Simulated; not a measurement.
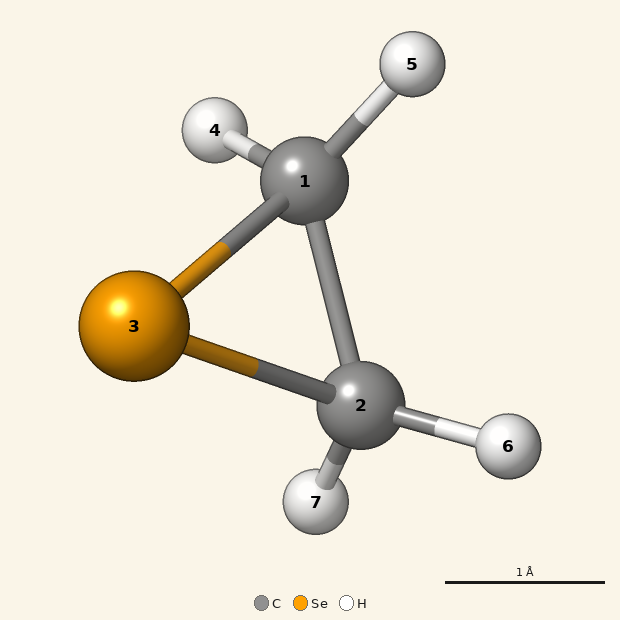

Simulated data, not a measurement (program: the program).

Geometry: moved along internal coordinates away from the minimum.

Give the bond lengths.

```tsv
bond	length (Å)	order
C1–C2	1.467	single
C1–Se3	1.962	single
C1–H4	1.083	single
C1–H5	1.083	single
C2–Se3	1.962	single
C2–H6	1.083	single
C2–H7	0.975	single
```

The run behind this (7 atoms in its input) took 1.7 s of wall time on 2 threads (processor not recorded). The program was a development build.
